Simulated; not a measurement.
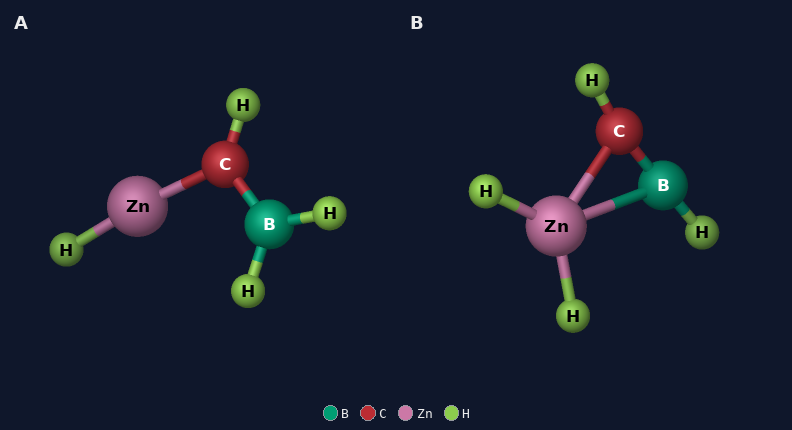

2 stationary structures of one formula. Charge −1, singlet. Geometries: PBE0-D4/def2-TZVPD. Electronic energies: RHF-CCSD(T) (frozen core) with 3s3p of Cu, Zn/def2-TZVPPD, without zero-point energy. No frequency run is at hand to confirm each as a minimum. Each is one conformer, not always the lowest.

Question: Rank them by energy, lowest first.

Answer: A is lowest (Cs); B lies 14.2 kcal/mol above it (Cs).

Two timed runs behind this (inputs of 7 atoms) took 92 s of wall time each, on 2 threads of Intel Xeon Platinum 8259CL. The hosts were shared, and the program was a development build.
